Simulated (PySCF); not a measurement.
# NMR shielding calculation, with input and output: C₄H₇Al

C₄H₇Al, computed with GIAO B3LYP/pcSseg-2 NMR shielding, non-relativistic, gas phase (PySCF 2.14.0).

The geometry comes from this level: PBE0-D3(BJ)/def2-SVP. Figures and captions count atoms from 1; the log counts them from 0 in places.

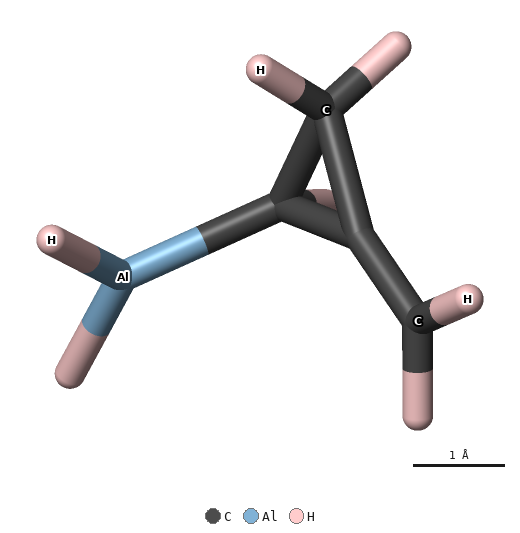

Fig. 1: The structure as given in the input (stick view, seen at a tilt). Sticks mark near contacts. Bond lengths as drawn: Al–C 1.94 Å, Al–H 1.59 Å, C–C 1.33 to 1.54 Å and C–H 1.09 to 1.10 Å.

Input file
```
{"job": {"kind": "nmr", "xc": "B3LYP", "basis": "pcSseg-2", "pop": false}, "charge": 0, "multiplicity": 1}
C     -1.282078     1.447281    -0.119639
C     -0.756038     0.230710    -0.058500
C     -0.735495    -1.082546     0.564720
C      0.248015    -0.721472    -0.567912
Al     2.026592    -0.093625    -0.099912
H     -0.936112     2.180838    -0.854093
H     -2.091797     1.744824     0.552611
H     -1.550272    -1.772154     0.317687
H     -0.346857    -1.195401     1.584291
H      0.037266    -1.161366    -1.551653
H      3.095492     0.266389    -1.221855
H      2.330618     0.127962     1.445824
```

The first line tells a small driver script what to run in PySCF; the rest is the geometry in Å.

Command:
```bash
OMP_NUM_THREADS=1 python <driver script> task.json out
```

The program's output
```
coarse grid: 10312 points
cycle   1  E = -399.0187875609  dE =  4.319e-01  |g| = 4.330e-01  |ddm| = 2.497e+00
cycle   2  E = -398.9925034413  dE =  2.628e-02  |g| = 5.311e-01  |ddm| = 8.464e-01
cycle   3  E = -399.0691209601  dE = -7.662e-02  |g| = 7.908e-02  |ddm| = 5.085e-01
cycle   4  E = -399.0701148923  dE = -9.939e-04  |g| = 4.888e-02  |ddm| = 8.817e-02
cycle   5  E = -399.0706994824  dE = -5.846e-04  |g| = 8.904e-03  |ddm| = 3.755e-02
cycle   6  E = -399.0707179267  dE = -1.844e-05  |g| = 2.951e-03  |ddm| = 1.031e-02
cycle   7  E = -399.0707200428  dE = -2.116e-06  |g| = 4.996e-04  |ddm| = 3.431e-03
final grid: 94328 points
cycle   8  E = -399.0812952573  dE = -5.585e-05  |g| = 4.927e-03  |ddm| = 5.343e-02
cycle   9  E = -399.0812899049  dE =  5.352e-06  |g| = 6.609e-03  |ddm| = 8.851e-03
cycle  10  E = -399.0813013252  dE = -1.142e-05  |g| = 1.140e-03  |ddm| = 5.404e-03
cycle  11  E = -399.0813016140  dE = -2.888e-07  |g| = 3.553e-04  |ddm| = 9.564e-04
cycle  12  E = -399.0813016466  dE = -3.257e-08  |g| = 4.939e-05  |ddm| = 3.081e-04
cycle  13  E = -399.0813016472  dE = -5.682e-10  |g| = 8.635e-06  |ddm| = 6.669e-05
```

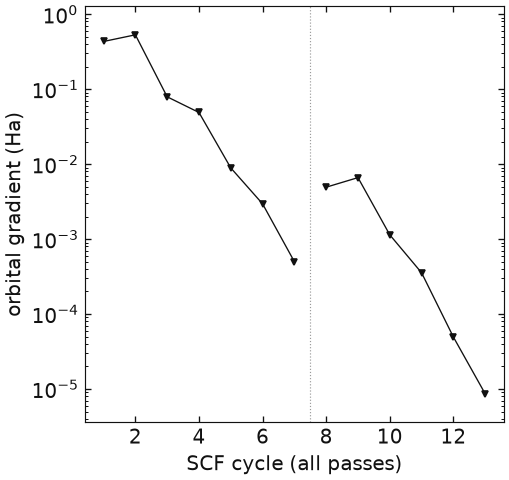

Fig. 2: Convergence of the self-consistent field: orbital gradient against the SCF cycle. The dotted line marks the change from a coarse to the final integration grid. The first 7 cycles use a coarse grid, the final grid takes over at cycle 8, and the field converges after 13 cycles in all.

```
converged SCF energy = -399.0813016472

GIAO shielding tensors (ppm)
atom      isotropic    diamagn.    paramagn.     s11        s22        s33       span
  0 C       69.669     253.014    -183.345    -32.115     84.667    156.455    188.570
  1 C       34.405     255.652    -221.247    -59.723    -21.819    184.757    244.479
  2 C      168.669     243.783     -75.115    143.687    157.934    204.385     60.698
  3 C      168.118     251.461     -83.343    124.111    166.927    213.317     89.206
  4 Al     290.958     793.030    -502.072    238.662    280.701    353.511    114.849
  5 H       25.956      31.445      -5.489     23.742     24.044     30.083      6.341
  6 H       25.726      30.862      -5.136     23.443     23.957     29.778      6.335
  7 H       29.887      29.432       0.455     25.092     26.316     38.252     13.160
  8 H       30.034      30.003       0.031     25.093     27.177     37.831     12.738
  9 H       30.352      30.926      -0.575     25.508     26.679     38.869     13.361
 10 H       26.259      28.608      -2.349     23.678     24.369     30.731      7.054
 11 H       27.017      28.959      -1.942     24.665     25.505     30.882      6.217
```

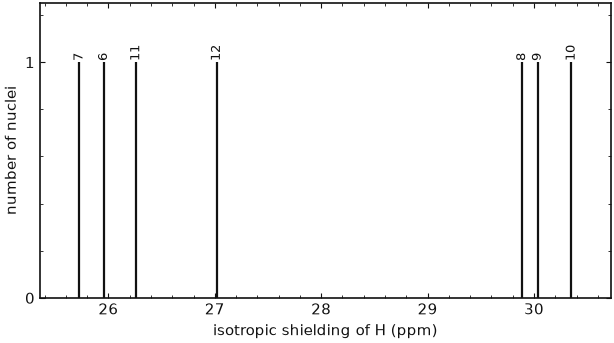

Fig. 3: Isotropic shieldings of the hydrogen nuclei in this fixed geometry, labelled by atom number; shielding grows to the right, so chemical shift grows to the left. The least shielded is H7 (25.7 ppm), the most shielded H10 (30.4 ppm).

Key numbers

| quantity | value |
| --- | --- |
| outcome | converged |
| total energy | −399.081302 hartree |
| HOMO | −6.95 eV |
| LUMO | −1.56 eV |
| dipole moment | 0.85 D |
| isotropic shielding, C | 34.4 to 168.7 ppm |
| isotropic shielding, Al | 291.0 ppm |
| isotropic shielding, H | 25.7 to 30.4 ppm |
| hardware | 1 CPU thread, shared host |
| wall time | 39 s |
| peak memory | 1.2 GiB |

Hardware: one thread of Arm Neoverse V1. The machine was shared with other jobs.
